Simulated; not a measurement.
# Mg3SiO (built on the sites of a database entry of Ca3SnO): phonon inputs changed

Aim: a phonon run on Mg3SiO (built on the sites of a database entry of Ca3SnO) at the usual settings, then tests of other inputs against it.

Main program and level: unnamed code; DFT PBE, scalar-relativistic, plane waves, norm-conserving pseudopotentials.

The structure was built from a prototype and need not be the compound's stable phase.

**1. Starting point**

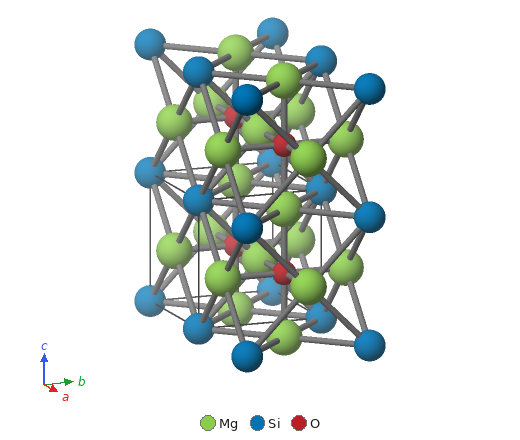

The cell as given, slightly off an axis (magnesium green, silicon blue, oxygen red). 2×1×2 cells are drawn. Some periodic images of atoms are drawn too.

**2. Linear response at the zone centre**

The cell comes from relaxations at this level that are not shown. The zone centre comes first: it holds the modes that light can see, as far as symmetry allows. No field response is asked, since the mesh shows no gap.

Contents of input.yaml:

```yaml
crystal:
  lattice:
    - [4.2216622333, 0.0, 0.0]
    - [0.0, 4.2216622333, 0.0]
    - [0.0, 0.0, 4.2216622333]
  atoms:
    - { symbol: Mg, position: [0.0, 0.5, 0.5] }
    - { symbol: Mg, position: [0.5, 0.0, 0.5] }
    - { symbol: Mg, position: [0.5, 0.5, 0.0] }
    - { symbol: Si, position: [0.0, 0.0, 0.0] }
    - { symbol: O, position: [0.5, 0.5, 0.5] }
kpoints:
  mp_grid: { grid: [8, 8, 8] }
hamiltonian:
  xc: pbe
  pseudopotentials: { kind: nc }
scf:
  occupations: { method: methfessel_paxton, width: 0.2 }
output:
  eigenvalues: true
phonons:
  method: dfpt
```

Started as:

```bash
$ dft run input.yaml --threads 8 --pin off --max-ram 14336MiB --backend cpu --events-out ev --progress --plain --runs-dir out
```

Numbers of over 12 decimals in the logs are rounded to 6 here.

The program printed:

```text
zone centre: on kpoints.mp_grid the ground state, and the responses unless they are solved on pairs of k-points, stand on 125 of the mesh's 512 k-points, reduced under 8 symmetry operations, with k and −k counted as one. Each operation leaves every solved displacement unchanged or reverses it
Engine: dft, x86_64-unknown-linux-gnu
Pseudopotentials: kind: nc
Pseudopotential: Mg, nc, valence charge 10, recommended cutoff 1142.878222 eV (normal), Mg.nc.paw
Pseudopotential: Si, nc, valence charge 4, recommended cutoff 489.804952 eV (normal), Si.nc.paw
Pseudopotential: O, nc, valence charge 6, recommended cutoff 1240 eV (normal), O.nc.paw
Functional definition: PBE
  parameter kappa = 0.804
  parameter beta = 0.066725
  exchange = pbe_x(kappa = kappa, mu = beta*pi^2/3)
  correlation = pbe_c(beta = beta)
Crystal: 5 atoms, lattice volume = 75.240 Å³
Basis set: ecut = 1240 eV, 7441 PW (Γ), exchange–correlation on 100×100×100 points (8 copies of the dense FFT grid, shifted against one another)
Bands: 25, of which v1, the nominal top of the filled ones, is band 20 counted from 1 (19 counted from 0)
Symmetry: 48 space group operations
k-points: 125 of 512 (irreducible under 8 space group operations)
Non-local potential: Mg, projectors of the file, l = 0: 2, l = 1: 2
Non-local potential: Si, projectors of the file, l = 0: 2, l = 1: 2, l = 2: 2
Non-local potential: O, projectors of the file, l = 0: 2, l = 1: 2, l = 2: 1
Initial density: superposition of atomic densities (chi_scale 0.1, normalization cell, long waves kept (reshape's long-wave potential 0.01 eV rms))
Initial wavefunctions: pseudopotential atomic-orbital guess
Functional: x = pbe(κ = 0.804, μ = 0.219515), c = pbe(β = 0.066725)
SCF iter   1: F=—  HF=-5432.413702 eV  |F-HF|=—  |Δ(HF+E_count)|=         —  Δρ=9.41e-2  dr2=7.91e0  ethr=3.10e-3  ⟨swp⟩=6.1  Hψ=14723  notcnv=0
preconditioner: auto → Resta (q_TF=auto, 2.456 Å⁻¹)  ε∞=4.5  [insulator: Δε(μ)=0.411 eV  Ē_g=9.169 eV  σ=0.200 eV  W_gap=0.75  n_scr=18 (ndim 8)  ℏωp=17.1 eV  f_vac=0.000  D(μ)=0.13/eV (n_scr^D=0)  ε∞_Penn≈4.5]
SCF iter   2: F=—  HF=-5430.884225 eV  |F-HF|=—  |Δ(HF+E_count)|=    1.53e0  S|Δr|=    0.00e0  Δρ=4.09e-2  dr2=9.89e-1  ethr=3.10e-3  ⟨swp⟩=3.6  Hψ=6231  notcnv=0  defer=112
preconditioner: auto → Kerker (q_TF=auto, 2.456 Å⁻¹)  [metal: Δε(μ)=0.078 eV  Ē_g=8.235 eV  σ=0.200 eV  W_gap=0.32  n_scr=18 (ndim 8)  ℏωp=16.0 eV  f_vac=0.000  D(μ)=0.31/eV (n_scr^D=0)]
SCF iter   3: F=—  HF=-5430.708390 eV  |F-HF|=—  |Δ(HF+E_count)|=   1.76e-1  S|Δr|=    0.00e0  Δρ=1.67e-2  dr2=3.48e-1  ethr=2.47e-3  ⟨swp⟩=2.2  Hψ=5181  notcnv=0  defer=88
SCF iter   4: F=—  HF=-5430.646327 eV  |F-HF|=—  |Δ(HF+E_count)|=   6.21e-2  S|Δr|=    0.00e0  Δρ=7.10e-3  dr2=6.88e-2  ethr=8.69e-4  ⟨swp⟩=2.0  Hψ=3395  notcnv=0  defer=88
SCF iter   5: F=—  HF=-5430.629580 eV  |F-HF|=—  |Δ(HF+E_count)|=   1.67e-2  S|Δr|=    0.00e0  Δρ=1.60e-3  dr2=4.58e-3  ethr=1.72e-4  ⟨swp⟩=1.5  Hψ=4193  notcnv=0  defer=82
SCF iter   6: F=—  HF=-5430.628322 eV  |F-HF|=—  |Δ(HF+E_count)|=   1.26e-3  S|Δr|=    0.00e0  Δρ=2.33e-4  dr2=4.87e-5  ethr=1.15e-5  ⟨swp⟩=2.0  Hψ=3782  notcnv=0  defer=82
SCF iter   7: F=—  HF=-5430.628320 eV  |F-HF|=—  |Δ(HF+E_count)|=   1.82e-6  S|Δr|=    0.00e0  Δρ=8.13e-5  dr2=3.09e-6  ethr=1.22e-7  ⟨swp⟩=3.0  Hψ=5573  notcnv=0  defer=82
SCF iter   8: F=—  HF=-5430.627794 eV  |F-HF|=—  |Δ(HF+E_count)|=   5.26e-4  S|Δr|=    0.00e0  Δρ=1.67e-5  dr2=1.47e-7  ethr=7.72e-9  ⟨swp⟩=2.0  Hψ=3949  notcnv=0  defer=82
SCF iter   9: F=—  HF=-5430.627794 eV  |F-HF|=—  |Δ(HF+E_count)|=   1.80e-8  S|Δr|=    0.00e0  Δρ=2.89e-6  dr2=5.93e-9  ethr=3.67e-10  ⟨swp⟩=2.9  Hψ=6119  notcnv=0  defer=82
SCF iter  10: F=—  HF=-5430.627794 eV  |F-HF|=—  |Δ(HF+E_count)|=  5.42e-10  S|Δr|=    0.00e0  Δρ=3.64e-7  dr2=4.38e-11  ethr=1.48e-11  ⟨swp⟩=2.0  Hψ=3669  notcnv=0  defer=82
SCF iter  11: F=-5430.627794 eV  HF=-5430.627794 eV  |F-HF|=1.82e-12  |Δ(HF+E_count)|=  2.73e-11  S|Δr|=    0.00e0  Δρ=8.90e-8  dr2=2.05e-12  ethr=1.00e-12  ⟨swp⟩=11.5  Hψ=18645  notcnv=0
SCF 1 converged in 11 iterations: F = -5430.627794 eV  dr2 = 2.05e-12
DFPT response loops at Γ: preconditioner auto → Kerker (q_TF=auto, 2.456 Å⁻¹) (partly filled bands, converged f_vac=0.000); β = 1.00, the filter's whole step (`scf.mixing.beta` (0.50) is not read by the response loops under this deck's `scf.mixing.preconditioner`; to damp them name `kerker` or `kerker_dos`, under which they read `scf.mixing.beta`, and type it under 1.00, their step now; both keys bind the ground state too); Broyden in place of MSR1
SCF converged after 11 iterations
Stability not checked: this state was not tested for a lower state beside it, because cold or Methfessel-Paxton smearing, or corrected tetrahedra, fill the levels in a way that the test cannot read (fill_not_monotonic; see scf.lower_state_search)
Free energy (F): -5430.627794 eV
Harris-Foulkes:  -5430.627794 eV  (|F-HF|=1.82e-12)
Internal energy: -5430.628513 eV  (E = F + TS)
E sigma→0 (E₀):  -5430.627974 eV
Entropy (-TS):   0.000719 eV (0.144 meV/atom)
Fermi energy:    8.552317 eV
Step filling:    the computed levels leave a gap of 0.0000 eV = 0.0 smearing widths at the electron count; against every level under it full and every level over it empty, smearing changes F+E_penalty+E_count by -0.285 meV and its σ→0 estimate by -0.465 meV
--- Per-component energies (eV) ---
  E_band       = -1003.595665
  E_kinetic    = 3135.552810
  E_local      = -5445.043453  (includes V_loc(G=0)·N_el)
  E_nonlocal   = -1601.487401
  E_hartree    = 1963.388238
  E_xc         = -820.706852
  E_vxc        = -1019.394119  (∫ρ·V_xc dr)
  E_ewald      = -2662.331855
  E_smearing   = 0.000719  (= −TS)
  E_closure    = 0.000000  (closes the sum)
  Σ components = -5430.627794   (vs F -5430.627794, Δ=0.00e0)
--- Band table (eV; the first three rows and the last of 125) ---
  k-point 0: bands = [... 16 lower, 2.3703, 8.0611, 8.0611, 8.0611, 9.1406, 9.1406, 10.1959, 14.2590, ... 1 higher]
  k-point 1: bands = [... 16 lower, 2.3907, 6.9780, 8.0365, 8.0365, 9.2523, 9.7728, 11.0640, 13.7415, ... 1 higher]
  k-point 2: bands = [... 16 lower, 2.4688, 5.6194, 7.9704, 7.9704, 9.5681, 10.4112, 12.9645, 13.0358, ... 1 higher]
  k-point 124: bands = [... 16 lower, 2.0872, 5.1209, 5.1209, 5.1209, 10.2159, 10.2159, 10.2159, 13.0193, ... 1 higher]
--- Phonons (Γ-DFPT): 4 representative perturbations + reference, on 125 of 512 k-points (Σ response iterations 15) ---
  k mesh reduced under 8 symmetry operations, with k and −k counted as one. Each operation leaves every solved displacement unchanged or reverses it
  ASR residual: 1.658e-2 → 0.000e0 eV/Å²; symmetrization residual: 4.149e-5 eV/Å²
  ASR residual per site (eV/Å²): 1.66e-2 1.66e-2 1.66e-2 8.68e-5 1.02e-4
  Γ frequencies (cm⁻¹): 0.00 0.00 0.00 162.01 162.01 162.01 189.75 189.75 189.75 297.48 297.48 297.48 421.78 421.78 421.78
  non-analytic LO–TO correction: not included (Born effective charges unavailable; polar crystals: no LO–TO splitting at Γ)
```

Run time: 32 s. Hardware: 8 threads of AMD EPYC 9R14 (Zen 4), shared host; peak memory 2.9 GiB; 3.9 min of CPU time.

The column dr2 measures how far the density is from self-consistency, as an energy; F and HF (Harris–Foulkes) agree once it is small.

This step gave:

* volume per atom: 15.05 Å³
* gap on the k-mesh: 0 eV
* sum-rule residual before enforcement: 0.01658 eV/Å²
* point group: m-3m
* highest optical mode at the zone centre (no LO-TO term): 421.8 cm⁻¹
* lowest optical zone-centre mode: 162.0 cm⁻¹

Patterns of degenerate modes are one choice out of their space. The modes at Γ (shares of kinetic energy by element, %):

| mode | frequency (cm⁻¹) | symmetry | Mg % | Si % | O % |
| --- | --- | --- | --- | --- | --- |
| 1 | 0.0 | acoustic | 62 | 24 | 14 |
| 2 | 0.0 | acoustic | 62 | 24 | 14 |
| 3 | 0.0 | acoustic | 62 | 24 | 14 |
| 4 | 162.0 | T2u | 100 | 0 | 0 |
| 5 | 162.0 | T2u | 100 | 0 | 0 |
| 6 | 162.0 | T2u | 100 | 0 | 0 |
| 7 | 189.8 | T1u | 38 | 59 | 2 |
| 8 | 189.8 | T1u | 38 | 59 | 2 |
| 9 | 189.8 | T1u | 38 | 59 | 2 |
| 10 | 297.5 | T1u | 54 | 15 | 31 |
| 11 | 297.5 | T1u | 54 | 15 | 31 |
| 12 | 297.5 | T1u | 54 | 15 | 31 |
| 13 | 421.8 | T1u | 46 | 1 | 53 |
| 14 | 421.8 | T1u | 46 | 1 | 53 |
| 15 | 421.8 | T1u | 46 | 1 | 53 |

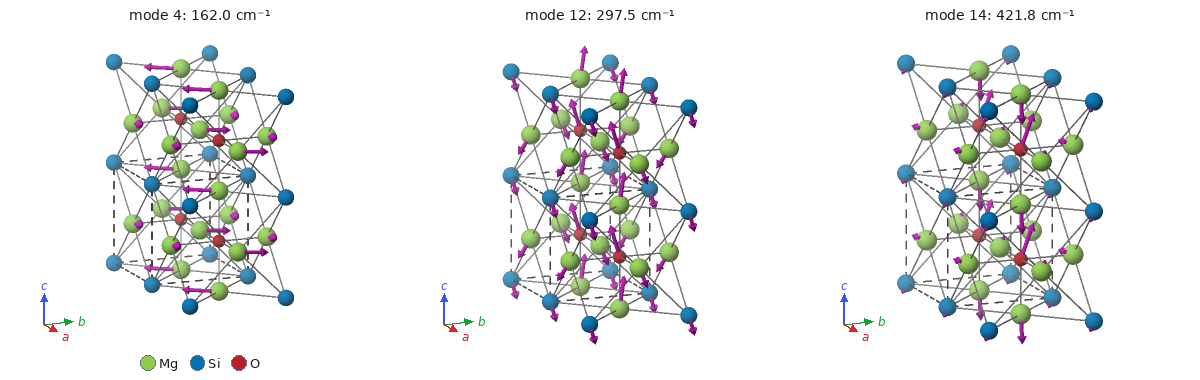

Displacement patterns of modes 4, 12 and 14 at Γ; arrows are exaggerated. 2×1×2 cells are drawn. Some periodic images of atoms are drawn too.

Before it was imposed, the acoustic sum rule was missed by 0.017 eV/Å². Small misses are needed for a sound result but don't prove that mesh and cutoff are converged. The lowest optical mode is real, 162 cm⁻¹.

**3. Phonons on a q mesh**

Stability and thermal properties need the whole zone. Linear response on a 4×4×4 q mesh gives force constants as far as a supercell of that size would.

input.yaml, as its differences from that of step 2:

```diff
@@ -22 +22,8 @@
   method: dfpt
+  qmesh: [4, 4, 4]
+  temperatures: { t_max: 1000, t_step: 50 }
+  qpath:
+    path:
+      - [[0.0, 0.0, 0.0], [0.0, 0.5, 0.0], [0.5, 0.5, 0.0], [0.0, 0.0, 0.0], [0.5, 0.5, 0.5], [0.0, 0.5, 0.0]]
+      - [[0.5, 0.5, 0.5], [0.5, 0.5, 0.0]]
+    npoints: 10
```

The program printed:

```text
[...]
Crystal: 5 atoms, lattice volume = 75.240 Å³
Basis set: ecut = 1240 eV, 7441 PW (Γ), exchange–correlation on 100×100×100 points (8 copies of the dense FFT grid, shifted against one another)
Bands: 25, of which v1, the nominal top of the filled ones, is band 20 counted from 1 (19 counted from 0)
Symmetry: 48 space group operations
k-points: 35 of 512
[...]
SCF iter   1: F=—  HF=-5432.413663 eV  |F-HF|=—  |Δ(HF+E_count)|=         —  Δρ=9.41e-2  dr2=7.91e0  ethr=3.10e-3  ⟨swp⟩=6.2  Hψ=4126  notcnv=0
[...]
SCF iter  11: F=-5430.627794 eV  HF=-5430.627794 eV  |F-HF|=3.64e-12  |Δ(HF+E_count)|=  2.64e-11  S|Δr|=    0.00e0  Δρ=8.83e-8  dr2=2.10e-12  ethr=1.00e-12  ⟨swp⟩=11.5  Hψ=5211  notcnv=0
SCF 1 converged in 11 iterations: F = -5430.627794 eV  dr2 = 2.10e-12
[...]
iter 1 solved again at ethr=1.84e-7 eV; its pass at ethr=3.10e-3 eV (dr2=7.38e-5 eV) is discarded
SCF iter   1: F=—  HF=-5430.628328 eV  |F-HF|=—  |Δ(HF+E_count)|=         —  Δρ=3.27e-7  dr2=3.06e-11  ethr=1.84e-7  ⟨swp⟩=3.9  Hψ=6988  notcnv=0
eigensolver tolerance schedule: the retry pair's looser diagonalisation over-reported the residual by 2408701.44 of it (diagonalisation noise at an unbounded share of the residual, at the tolerance the schedule requests for it); recorded, not acted on — ethr = c·dr2/N_el stays at c = 1.0e-1
[...]
SCF iter   2: F=—  HF=-5430.627794 eV  |F-HF|=—  |Δ(HF+E_count)|=   5.34e-4  S|Δr|=    0.00e0  Δρ=1.79e-7  dr2=6.48e-12  ethr=1.00e-12  ⟨swp⟩=4.6  Hψ=4740  notcnv=0
SCF iter   3: F=-5430.627794 eV  HF=-5430.627794 eV  |F-HF|=2.73e-12  |Δ(HF+E_count)|=  2.73e-12  S|Δr|=    0.00e0  Δρ=1.06e-7  dr2=2.17e-12  ethr=1.00e-12  ⟨swp⟩=1.0  Hψ=1891  notcnv=0
SCF 2 converged in 3 iterations: F = -5430.627794 eV  dr2 = 2.17e-12
phonons: the bands overlap, so this run is a metal and interpolates without the dipole-dipole term. If the crystal is really an insulator or semiconductor, its LO-TO splitting is missing
NSCF: frozen V_eff on 35 k-points
[...]
DFPT response loops at q = (0, 0, 0) (fractional): preconditioner auto → Kerker (q_TF=auto, 2.456 Å⁻¹) (partly filled bands, converged f_vac=0.000); β = 1.00, the filter's whole step (`scf.mixing.beta` (0.50) is not read by the response loops under this deck's `scf.mixing.preconditioner`; to damp them name `kerker` or `kerker_dos`, under which they read `scf.mixing.beta`, and type it under 1.00, their step now; both keys bind the ground state too); Broyden in place of MSR1
[...]
SCF converged after 11 iterations
[...]
Free energy (F): -5430.627794 eV
[...]
Internal energy: -5430.628513 eV  (E = F + TS)
E sigma→0 (E₀):  -5430.627974 eV
Entropy (-TS):   0.000719 eV (0.144 meV/atom)
Fermi energy:    8.552317 eV
[...]
--- Band table (eV; the first three rows and the last of 35) ---
  k-point 0: bands = [... 16 lower, 2.3703, 8.0611, 8.0611, 8.0611, 9.1406, 9.1406, 10.1959, 14.2590, ... 1 higher]
  k-point 1: bands = [... 16 lower, 2.3907, 6.9780, 8.0365, 8.0365, 9.2523, 9.7728, 11.0640, 13.7415, ... 1 higher]
  k-point 2: bands = [... 16 lower, 2.4688, 5.6194, 7.9704, 7.9704, 9.5681, 10.4112, 12.9645, 13.0358, ... 1 higher]
  k-point 34: bands = [... 16 lower, 2.0872, 5.1209, 5.1209, 5.1209, 10.2159, 10.2159, 10.2159, 13.0193, ... 1 higher]
--- Phonons (Γ-DFPT): 4 representative perturbations + reference (Σ response iterations 11) ---
  ASR residual: 1.650e-2 → 0.000e0 eV/Å²; symmetrization residual: 1.163e-5 eV/Å²
  ASR residual per site (eV/Å²): 1.65e-2 1.65e-2 1.65e-2 7.52e-5 1.47e-4
[...]
--- Phonons (arbitrary-q DFPT): 10 irreducible q on the 4×4×4 mesh ---
  q = [0.0000, 0.0000, 0.0000] (star 1, of the zone-centre solve; hermiticity 2.39e-6, symmetrization 1.58e-14): -0.00 0.00 0.00 162.01 162.01 162.01 189.75 189.75 189.75 297.48 297.48 297.48 421.78 421.78 421.78
  q = [0.0000, 0.0000, 0.2500] (star 6, 9 solved perturbations in 1560 linear systems a pass and spin channel, the states on 200 of 512 k-point pairs; hermiticity 6.08e-7, symmetrization 2.13e-13, the responses' own estimated error 7.7e-5 eV/Å²): 86.87 86.87 140.16 167.80 168.37 168.37 186.71 186.71 261.73 300.32 300.32 336.06 420.76 420.76 445.29
[...]
q = [0.0000, 0.2500, -0.5000] (star 12, 15 solved perturbations on 200 of 512 k-point pairs; hermiticity 5.47e-7, symmetrization 2.41e-13, the responses' own estimated error 8.0e-5 eV/Å²): 81.81 147.14 148.78 158.02 180.95 181.27 194.89 224.89 275.58 279.34 289.95 373.88 412.28 414.53 423.07
[...]
sum rule: each row above includes the acoustic sum rule's correction from the zone centre's row sums; it moved no ω² by more than (13.59 cm⁻¹)²
  mesh force constants: q→R imaginary residual 1.05e-18; ASR residual 1.650e-2 → 0.000e0 eV/Å²; symmetrization residual 5.329e-15 eV/Å²
  interpolated dispersion: 62 rows × 15 modes
  density of states and harmonic sums: on the 16×16×16 q-mesh, interpolated from the force constants of a 4×4×4 supercell (no non-analytic term)
  largest difference from the sums on the solved wave vectors: F 2.41e-2 eV, S 2.83e-5 and C_V 5.60e-6 eV/K
  zero-point energy: 0.230667 eV/cell   skipped modes (ω ≤ 0): 49, of them read as no rigid motion or as one in doubt: 46 (1.846e-1 modes/cell left out, lowest -58.90 cm⁻¹)   left out of the sums: 1.24e-2 of the cell's modes: C_V's classical limit lies that fraction below 3 k_B per atom; for a crystal, a wire or a layer, F and S can be off by more, and a phonons.interpolated_qmesh denser along its periods is the remedy for the sampling
```

Wall time 12 min (8 threads); peak memory 7.5 GiB.

This step gave:

```
sum-rule residual before enforcement                    : 0.01650 eV/Å²
lowest frequency on the path                            : -58.90 cm⁻¹
highest frequency on the path or at a solved wavevector : 471 cm⁻¹
lowest mode on the q mesh (acoustic modes at Γ apart)   : -58.9 cm⁻¹
```

Frequencies (cm⁻¹) solved at each irreducible wavevector; negative means imaginary. Frequencies by wavevector, by row:

| q in reciprocal lattice units | star | mode 1 | mode 2 | mode 3 | mode 4 | mode 13 | mode 14 | mode 15 |
| --- | --- | --- | --- | --- | --- | --- | --- | --- |
| 0 0 0 | 1 | 0 | 0 | 0 | 162 | 421.8 | 421.8 | 421.8 |
| 0 0 0.25 | 6 | 86.9 | 86.9 | 140.2 | 167.8 | 420.8 | 420.8 | 445.3 |
| 0 0 -0.5 | 3 | 126.3 | 126.3 | 171.2 | 171.2 | 420.6 | 420.6 | 457.3 |
| 0 0.25 0.25 | 12 | 89.5 | 112.6 | 141.4 | 165.6 | 394.9 | 417.2 | 446.1 |
| 0 0.25 -0.5 | 12 | 81.8 | 147.1 | 148.8 | 158 | 412.3 | 414.5 | 423.1 |
| 0 -0.5 -0.5 | 3 | -58.9 | 70.1 | 171.3 | 171.3 | 368.6 | 409.7 | 441.3 |
| 0.25 0.25 0.25 | 8 | 94.2 | 94.2 | 108.9 | 195.3 | 396.1 | 396.1 | 450.1 |
| 0.25 0.25 -0.5 | 12 | 77.1 | 92.8 | 103.3 | 176.4 | 383.5 | 399.5 | 455.2 |
| 0.25 -0.5 -0.5 | 6 | -54.5 | 87.9 | 87.9 | 186 | 372.8 | 372.8 | 470.6 |
| -0.5 -0.5 -0.5 | 1 | -52.4 | -52.4 | -52.4 | 219.7 | 380.3 | 380.3 | 460.5 |

Symmetry leaves 10 wavevectors to solve. The lowest mode among them, the acoustic zeros apart, lies at q = (0, -0.5, -0.5) and is imaginary, 58.9i cm⁻¹, so the energy falls along it.

(Part 1 of 2 ends here.)

[Logs are printed without paths, hosts, clocks, repeated set-up lines and the standing remarks that a program may print on its own settings, such as how far it seeks lower states.]

[Hosts, paths, dates, database ids (printed as entryN), source tags and the programs' standing remarks are cut or masked in the printed files.]
